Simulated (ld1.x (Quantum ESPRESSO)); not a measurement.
# A TM potential for Ni, from input to tests

Aim: build the potential from the settings below, then test how well it stands in for the atom: other configurations, scattering, ghost states and the plane-wave cutoff that it needs.

The numbers are computed with ld1.x (Quantum ESPRESSO) 7.5 (PBEsol, scalar-relativistic, spin-unpolarised reference atom).

## (1) Starting point

Typed settings, in words:

```json
{
  "element": "nickel (Ni, Z = 28)",
  "type": "norm-conserving Troullier–Martins (Kleinman–Bylander form)",
  "frozen core": "[Ne]",
  "valence charge": "18",
  "reference configuration": "3s2 3p6 3d8 4s2 4p0",
  "partial waves": "3p (bound): rc 0.85 bohr; 3d (bound): rc 1.00 bohr; 3s (bound): rc 1.25 bohr",
  "occupied shells without a wave": "4s",
  "local potential": "the s channel",
  "core correction": "not asked for"
}
```

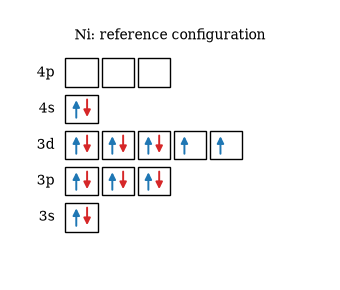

The outer shells as boxes. The arrows follow Hund's rule for the drawing; the calculation itself is spin-unpolarised.

## (2) Generation

File Ni.in:

```
 &input
   title='Ni', zed=28., rel=1, dft='PBESOL', iswitch=3,
   config='[Ar] 3d8 4s2 4p0',
   nld=3, rlderiv=1.35, eminld=-10.0, emaxld=5.0, deld=0.04
 /
 &inputp
   pseudotype=2, tm=.true., lloc=0,
   nlcc=.false.,
   file_pseudopw='Ni.UPF', file_wfcaegen='ae.wfc', file_wfcncgen='nc.wfc', file_beta='beta', file_chi='chi'
 /
3
3P  2  1   6.00   0.00  0.85  0.85  0.0
3D  3  2   8.00   0.00  1.00  1.00  0.0
3S  1  0   2.00   0.00  1.25  1.25  0.0
 &test
   configts(1)='3s2 3p6 3d8 4s2 4p0'
 /
```

Launch:

```console
$ ld1.x < Ni.in > Ni.out
```

What the program wrote to Ni.out (without the banner and most projector matrices):

```text
     Program LD1 v.7.5
     --------------------------- All-electron run ----------------------------

     Ni
     scalar relativistic calculation

     atomic number is 28.00
     dft =PBESOL   lsd =0 sic =0 latt =0  beta=0.20 tr2=1.0E-14
     Exchange-correlation= PBESOL
                           (   1   4  10   8   0   0   0)
     mesh =1195 r(mesh) =  98.77016 a.u. xmin = -7.00 dx = 0.01250
     1 Ry =  13.60569312 eV, c = 137.03599908

     n l     nl                  e(Ry)          e(Ha)          e(eV)
     1 0     1S 1( 2.00)      -603.0081      -301.5041     -8204.3437
     2 0     2S 1( 2.00)       -72.0919       -36.0459      -980.8602
     2 1     2P 1( 6.00)       -62.0452       -31.0226      -844.1684
     3 0     3S 1( 2.00)        -8.1420        -4.0710      -110.7772
     3 1     3P 1( 6.00)        -5.2371        -2.6186       -71.2545
     3 2     3D 1( 8.00)        -0.6542        -0.3271        -8.9004
     4 0     4S 1( 2.00)        -0.4162        -0.2081        -5.6621
     4 1     4P 1( 0.00)        -0.0876        -0.0438        -1.1922

     final scf error:  5.0E-15 reached in  39 iterations

     Etot =   -3038.473244 Ry,   -1519.236622 Ha,  -41340.534516 eV

     Ekin =    3080.334450 Ry,    1540.167225 Ha,   41910.085242 eV
     Encl =   -7295.645835 Ry,   -3647.822917 Ha,  -99262.318363 eV
     Eh   =    1300.641018 Ry,     650.320509 Ha,   17696.122551 eV
     Exc  =    -123.802877 Ry,     -61.901438 Ha,   -1684.423945 eV

     normalization and overlap integrals

     s(1S/1S) =  1.000000  <r> =   0.0541  <r2> =    0.0039  r(max) =   0.0353
     s(2S/2S) =  1.000000  <r> =   0.2451  <r2> =    0.0709  r(max) =   0.2055
     s(2P/2P) =  1.000000  <r> =   0.2154  <r2> =    0.0570  r(max) =   0.1641
     s(3S/3S) =  1.000000  <r> =   0.7406  <r2> =    0.6339  r(max) =   0.6410
     s(3P/3P) =  1.000000  <r> =   0.7790  <r2> =    0.7171  r(max) =   0.6491
     s(3D/3D) =  1.000000  <r> =   1.0113  <r2> =    1.3894  r(max) =   0.6252
     s(4S/4S) =  1.000000  <r> =   2.7945  <r2> =    9.1358  r(max) =   2.2374
     s(4P/4P) =  1.000000  <r> =   4.3319  <r2> =   22.9842  r(max) =   3.1355

     ------------------------ End of All-electron run ------------------------

     --------------------- Generating NC pseudopotential ---------------------

      Generating local pot.: lloc=0, matching radius rcloc =   1.2500

      Wfc   3P  rcut= 0.855  Using Troullier-Martins method

      Wfc   3D  rcut= 0.993  Using Troullier-Martins method

     ------------------- End of pseudopotential generation -------------------

     [... the all-electron block is printed once more ...]


     Computing logarithmic derivative in   1.34860
     Computing logarithmic derivative in   1.34860
     Computing the partial wave expansion
       no projector for channel:   0
     R is outside the sphere for l=    1 j= 0.00
     R is outside the sphere for l=    2 j= 0.00

     ---------------------- Testing the pseudopotential ----------------------

     Ni
     scalar relativistic calculation

     atomic number is 28.00   valence charge is 18.00
     dft =PBESOL   lsd =0 sic =0 latt =0  beta=0.20 tr2=1.0E-14
     mesh =1195 r(mesh) =  98.77016 xmin = -7.00 dx = 0.01250

     n l     nl             e AE (Ry)        e PS (Ry)    De AE-PS (Ry)
     1 0     3S   1( 2.00)       -8.14198       -8.14197       -0.00001
     2 1     3P   1( 6.00)       -5.23711       -5.23724        0.00014
     3 2     3D   1( 8.00)       -0.65417       -0.65417        0.00000
     2 0     4S   1( 2.00)       -0.41616       -0.49812        0.08197  !
     3 1     4P   1( 0.00)       -0.08762       -0.09637        0.00875  !

     eps = 9.9E-15  iter = 53

     Etot =   -3038.473244 Ry,   -1519.236622 Ha,  -41340.534516 eV
     Etotps =  -342.551749 Ry,    -171.275875 Ha,   -4660.653977 eV

     Ekin =     194.203222 Ry,      97.101611 Ha,    2642.269443 eV
     Encl =    -724.831831 Ry,    -362.415916 Ha,   -9861.839463 eV
     Ehrt =     298.846484 Ry,     149.423242 Ha,    4066.013556 eV
     Ecxc =     -32.881935 Ry,     -16.440967 Ha,    -447.381513 eV
     Epseu=     -77.887689 Ry,     -38.943845 Ha,   -1059.716000 eV

     ---------------------- End of pseudopotential test ----------------------
```

Run time: 4 s. Hardware: 1 thread of Intel Xeon Platinum 8488C, shared host. This counts the later configuration tests of the new file too.

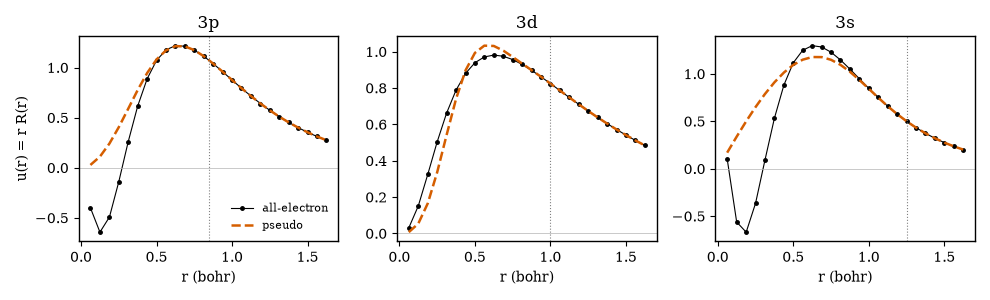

All-electron and pseudo partial waves (3p, 3d, 3s), with the matching radii dotted. The curves join 26 sampled radii, too few to resolve the innermost nodes.

## (3) Transferability test

File Ni.test.in:

```
 &input
   title='Ni', zed=28., rel=1, dft='PBESOL', iswitch=2,
   config='[Ar] 3d8 4s2 4p0'
 /
 &test
   file_pseudo='Ni.UPF', nconf=8,
   configts(1)='3s2 3p6 3d8 4s2 4p0',
   configts(2)='3s2 3p6 3d8 4s1 4p0',
   configts(3)='3s2 3p6 3d8 4s0 4p0',
   configts(4)='3s2 3p6 3d7 4s0 4p0',
   configts(5)='3s2 3p6 3d7 4s2 4p1',
   configts(6)='3s2 3p6 3d6 4s0 4p0',
   configts(7)='3s2 3p6 3d9 4s1 4p0',
   configts(8)='3s2 3p6 3d7 4s2 4p0'
 /
```

Launch:

```console
$ ld1.x < Ni.test.in > Ni.test.out
```

Ni.test.out, the pseudopotential blocks, each with the warnings that came before it:

```text
     ---------------------- Testing the pseudopotential ----------------------

     Ni
     scalar relativistic calculation

     atomic number is 28.00   valence charge is 18.00
     dft =PBESOL   lsd =0 sic =0 latt =0  beta=0.20 tr2=1.0E-14
     mesh =1195 r(mesh) =  98.77016 xmin = -7.00 dx = 0.01250

     n l     nl             e AE (Ry)        e PS (Ry)    De AE-PS (Ry)
     1 0     3S   1( 2.00)       -8.14198       -8.14197       -0.00001
     2 1     3P   1( 6.00)       -5.23711       -5.23724        0.00014
     3 2     3D   1( 8.00)       -0.65417       -0.65417        0.00000
     2 0     4S   1( 2.00)       -0.41616       -0.49812        0.08197  !
     3 1     4P   1( 0.00)       -0.08762       -0.09637        0.00875  !

     eps = 9.5E-15  iter = 50

     Etot =   -3038.473244 Ry,   -1519.236622 Ha,  -41340.534517 eV
     Etotps =  -342.551749 Ry,    -171.275875 Ha,   -4660.653980 eV

     Ekin =     194.203222 Ry,      97.101611 Ha,    2642.269440 eV
     Encl =    -724.831831 Ry,    -362.415916 Ha,   -9861.839464 eV
     Ehrt =     298.846484 Ry,     149.423242 Ha,    4066.013557 eV
     Ecxc =     -32.881935 Ry,     -16.440967 Ha,    -447.381513 eV
     Epseu=     -77.887689 Ry,     -38.943845 Ha,   -1059.716000 eV

     ---------------------- End of pseudopotential test ----------------------

     ---------------------- Testing the pseudopotential ----------------------

     Ni
     [...]
     n l     nl             e AE (Ry)        e PS (Ry)    De AE-PS (Ry)
     1 0     3S   1( 2.00)       -8.81180       -8.86864        0.05684  !
     2 1     3P   1( 6.00)       -5.90798       -5.96470        0.05672  !
     3 2     3D   1( 8.00)       -1.31961       -1.37351        0.05390  !
     2 0     4S   1( 1.00)       -0.96845       -1.10274        0.13430  !
     3 1     4P   1( 0.00)       -0.55314       -0.59226        0.03912  !

     eps = 9.6E-15  iter = 36

     Etot =   -3037.787020 Ry,   -1518.893510 Ha,  -41331.197968 eV
     Etotps =  -341.757876 Ry,    -170.878938 Ha,   -4649.852782 eV
     dEtot_ae =       0.686224 Ry
     dEtot_ps =       0.793873 Ry,   Delta E=      -0.107650 Ry

     [...]
     ---------------------- End of pseudopotential test ----------------------

     Warning: convergence not achieved
     ---------------------- Testing the pseudopotential ----------------------

     Ni
     [...]
     n l     nl             e AE (Ry)        e PS (Ry)    De AE-PS (Ry)
     1 0     3S   1( 2.00)       -9.58546       -9.71101        0.12556  !
     2 1     3P   1( 6.00)       -6.68239       -6.80688        0.12449  !
     3 2     3D   1( 8.00)       -2.08291       -2.20071        0.11780  !
     2 0     4S   1( 0.00)       -1.57641       -1.77389        0.19748  !
     3 1     4P   1( 0.00)       -1.08772       -1.16780        0.08008  !

     eps = 3.7E-13  iter =201

     Etot =   -3036.518386 Ry,   -1518.259193 Ha,  -41313.937317 eV
     Etotps =  -340.324427 Ry,    -170.162213 Ha,   -4630.349715 eV
     dEtot_ae =       1.954858 Ry
     dEtot_ps =       2.227322 Ry,   Delta E=      -0.272464 Ry

     [...]
     ---------------------- End of pseudopotential test ----------------------

     ---------------------- Testing the pseudopotential ----------------------

     Ni
     [...]
     n l     nl             e AE (Ry)        e PS (Ry)    De AE-PS (Ry)
     1 0     3S   1( 2.00)      -11.04312      -11.18694        0.14382  !
     2 1     3P   1( 6.00)       -8.12347       -8.26311        0.13964  !
     3 2     3D   1( 7.00)       -3.45662       -3.58954        0.13292  !
     2 0     4S   1( 0.00)       -2.43992       -2.71682        0.27690  !
     3 1     4P   1( 0.00)       -1.84973       -1.96688        0.11715  !

     eps = 9.4E-15  iter = 32

     Etot =   -3033.766837 Ry,   -1516.883419 Ha,  -41276.500594 eV
     Etotps =  -337.446398 Ry,    -168.723199 Ha,   -4591.192141 eV
     dEtot_ae =       4.706407 Ry
     dEtot_ps =       5.105351 Ry,   Delta E=      -0.398944 Ry

     [...]
     ---------------------- End of pseudopotential test ----------------------

     ---------------------- Testing the pseudopotential ----------------------

     Ni
     [...]
     n l     nl             e AE (Ry)        e PS (Ry)    De AE-PS (Ry)
     1 0     3S   1( 2.00)       -8.75066       -8.72105       -0.02961  !
     2 1     3P   1( 6.00)       -5.83227       -5.80219       -0.03007  !
     3 2     3D   1( 7.00)       -1.19199       -1.16300       -0.02899  !
     2 0     4S   1( 2.00)       -0.59447       -0.70320        0.10873  !
     3 1     4P   1( 1.00)       -0.19200       -0.20749        0.01550  !

     eps = 8.5E-15  iter = 41

     Etot =   -3037.695744 Ry,   -1518.847872 Ha,  -41329.956093 eV
     Etotps =  -341.799425 Ry,    -170.899713 Ha,   -4650.418087 eV
     dEtot_ae =       0.777500 Ry
     dEtot_ps =       0.752324 Ry,   Delta E=       0.025176 Ry

     [...]
     ---------------------- End of pseudopotential test ----------------------

     Warning: convergence not achieved
     ---------------------- Testing the pseudopotential ----------------------

     Ni
     [...]
     n l     nl             e AE (Ry)        e PS (Ry)    De AE-PS (Ry)
     1 0     3S   1( 2.00)      -12.69658      -12.85228        0.15570  !
     2 1     3P   1( 6.00)       -9.75639       -9.90146        0.14508  !
     3 2     3D   1( 6.00)       -5.02992       -5.16721        0.13728  !
     2 0     4S   1( 0.00)       -3.40905       -3.78505        0.37600  !
     3 1     4P   1( 0.00)       -2.72761       -2.88901        0.16140  !

     eps = 1.6E-13  iter =201

     Etot =   -3029.539189 Ry,   -1514.769595 Ha,  -41218.980514 eV
     Etotps =  -333.082542 Ry,    -166.541271 Ha,   -4531.818847 eV
     dEtot_ae =       8.934054 Ry
     dEtot_ps =       9.469208 Ry,   Delta E=      -0.535153 Ry

     [...]
     ---------------------- End of pseudopotential test ----------------------

     ---------------------- Testing the pseudopotential ----------------------

     Ni
     [...]
     n l     nl             e AE (Ry)        e PS (Ry)    De AE-PS (Ry)
     1 0     3S   1( 2.00)       -7.77052       -7.80971        0.03919  !
     2 1     3P   1( 6.00)       -4.87533       -4.91432        0.03899  !
     3 2     3D   1( 9.00)       -0.34286       -0.37886        0.03600  !
     2 0     4S   1( 1.00)       -0.33024       -0.41075        0.08051  !
     3 1     4P   1( 0.00)       -0.05116       -0.06407        0.01291  !

     eps = 8.5E-15  iter = 40

     Etot =   -3038.591457 Ry,   -1519.295729 Ha,  -41342.142892 eV
     Etotps =  -342.608968 Ry,    -171.304484 Ha,   -4661.432481 eV
     dEtot_ae =      -0.118213 Ry
     dEtot_ps =      -0.057219 Ry,   Delta E=      -0.060995 Ry

     [...]
     ---------------------- End of pseudopotential test ----------------------

     ---------------------- Testing the pseudopotential ----------------------

     Ni
     [...]
     n l     nl             e AE (Ry)        e PS (Ry)    De AE-PS (Ry)
     1 0     3S   1( 2.00)       -9.32653       -9.31582       -0.01072  !
     2 1     3P   1( 6.00)       -6.40837       -6.39749       -0.01088  !
     3 2     3D   1( 7.00)       -1.76634       -1.75652       -0.00982  !
     2 0     4S   1( 2.00)       -1.10409       -1.24017        0.13608  !
     3 1     4P   1( 0.00)       -0.64347       -0.67263        0.02917  !

     eps = 6.6E-15  iter =161

     Etot =   -3037.286252 Ry,   -1518.643126 Ha,  -41324.384668 eV
     Etotps =  -341.367710 Ry,    -170.683855 Ha,   -4644.544298 eV
     dEtot_ae =       1.186992 Ry
     dEtot_ps =       1.184040 Ry,   Delta E=       0.002952 Ry

     [...]
     ---------------------- End of pseudopotential test ----------------------
```

Energies count from the reference configuration 3s2 3p6 3d8 4s2 4p0; the error is all-electron less pseudo. A star marks tests that logged a warning.

```tsv
valence configuration	charge	ΔE all-electron (eV)	error AE − PS (meV)
3s2 3p6 3d8 4s1 4p0	+1	9.337	-1465
3s2 3p6 3d8 4s0 4p0 *	+2	26.597	-3707
3s2 3p6 3d7 4s0 4p0	+3	64.034	-5428
3s2 3p6 3d7 4s2 4p1	0	10.578	+343
3s2 3p6 3d6 4s0 4p0 *	+4	121.554	-7281
3s2 3p6 3d9 4s1 4p0	0	-1.608	-830
3s2 3p6 3d7 4s2 4p0	+1	16.150	+40
```

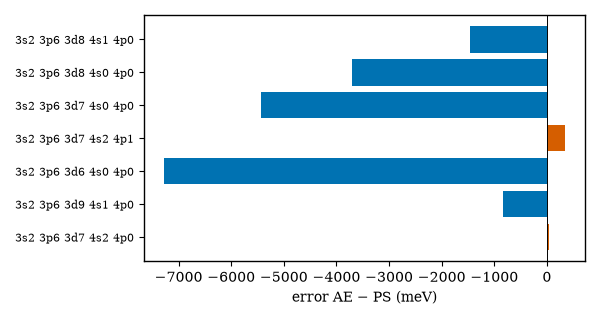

Error of the potential in each test configuration.

## (4) Does it scatter like the atom?

Taken from the files of the generation run. The phase is arctan(r·u′/u) with u = r·R, unwrapped, with energies in Ry. A pole is an energy at which the radial function vanishes at the test radius. The pseudo phase is shifted by a multiple of π to meet the all-electron one at the reference energy. Levels narrower than the energy grid can be missing from the poles. The last column is the largest difference on the grid between −1 and +1 Ry.

| channel | radius (bohr) | reference (Ry) | poles AE | poles PS | window around the reference with phases within 0.05 rad (Ry) | largest difference near zero (rad) |
| --- | --- | --- | --- | --- | --- | --- |
| s | 1.35 | -8.14 | -7.26 | -7.28 | below -2.0 | 0.234 |
| p | 1.35 | -5.24 | -4.11 | -4.13 | below 1.1 | 0.043 |
| d | 1.35 | -0.65 | 0.94 | 0.88 | below 4.2 | 0.009 |

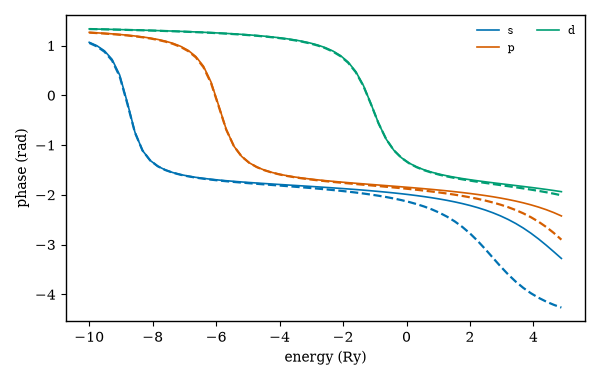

Phases by channel: all-electron solid, pseudo dashed.

## (5) Cutoff and ghost test in a Bessel basis

This step uses the generator's waves and projectors in a separate script. Basis: spherical Bessel functions vanishing at 20 bohr, q² up to the cutoff; potential fixed at the reference.

All-electron valence levels (Ry): 3p -5.2371, 4p -0.0876, 3d -0.6542, 3s -8.1420, 4s -0.4162. The lowest levels of each channel (Ry) by cutoff; the last column sums, over occupied levels, occupation times the distance from the level at 400 Ry. A positive value at high cutoff is not a bound level.

| cutoff (Ry) | p #1 | p #2 | d #1 | s #1 | s #2 | f #1 | Σ f·Δε (mRy) |
| --- | --- | --- | --- | --- | --- | --- | --- |
| 8 | -1.5550 | -0.0016 | 0.0636 | -6.9560 | -0.2992 | 0.1135 | 30604.6 |
| 15 | -3.0945 | -0.0307 | 0.0633 | -7.9234 | -0.4147 | 0.1135 | 19199.0 |
| 25 | -4.2901 | -0.0578 | 0.0626 | -8.1070 | -0.4826 | 0.1135 | 11517.5 |
| 40 | -4.9906 | -0.0821 | 0.0612 | -8.1185 | -0.4965 | 0.1135 | 7252.2 |
| 55 | -5.1926 | -0.0932 | 0.0576 | -8.1365 | -0.4968 | 0.1135 | 5975.1 |
| 90 | -5.2286 | -0.0958 | -0.1396 | -8.1409 | -0.4980 | 0.1135 | 4169.9 |
| 120 | -5.2328 | -0.0961 | -0.4439 | -8.1417 | -0.4980 | 0.1135 | 1708.2 |
| 180 | -5.2370 | -0.0964 | -0.6462 | -8.1419 | -0.4981 | 0.1135 | 64.3 |
| 230 | -5.2370 | -0.0964 | -0.6538 | -8.1419 | -0.4981 | 0.1135 | 3.1 |
| 260 | -5.2371 | -0.0964 | -0.6539 | -8.1419 | -0.4981 | 0.1135 | 2.2 |
| 400 | -5.2372 | -0.0964 | -0.6541 | -8.1419 | -0.4981 | 0.1135 | 0.0 |

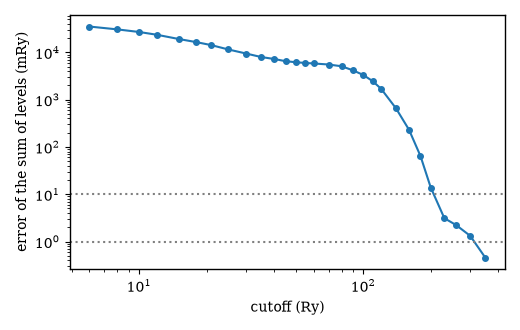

Occupation-weighted error of the valence levels against the cutoff; the dotted lines mark 10 and 1 mRy.

The sum stays within 10 mRy from 230 Ry and within 1 mRy only somewhere over 300 Ry. The sum leaves out empty levels, which can need more. Ghost test: no level below the all-electron spectrum of its channel (p, d, s, f tested).

## (6) Summary of results

```
                                                quantity                                                               value
               cutoffs for 10 and 1 mRy, occupied levels                                              230 Ry and over 300 Ry
                                            bound ghosts                                                          none found
                       largest miss of a reference level                                                       1115 meV (4s)
                            largest test error (AE − PS)  -7281 meV, for 3s2 3p6 3d6 4s0 4p0 (one of 2 tests with a warning)
largest phase difference near zero energy, channels read                                                           0.234 rad
```

Already in the reference configuration the 4s level is off by 1115 meV; it has no partial wave or projector of its own. By total energies transferability is poor: the largest error is 7281 meV on 121.6 eV, for 3s2 3p6 3d6 4s0 4p0. That test lies far up in energy; among those under 40 eV, nearer to bonding, the largest error is 3707 meV. The potential is very hard: the looser tolerance needs 230 Ry. The tighter tolerance needs over 300 Ry, and converged work needs a cutoff nearer that. The slowest occupied level is 3d: taken alone it needs 230 Ry to come within 1 mRy, against 160 Ry for 3p. The Bessel-basis test finds no level below the valence levels. Near zero energy the largest phase difference among the channels read is 0.23 rad, in the s channel. All of this concerns the isolated atom, not yet a solid.
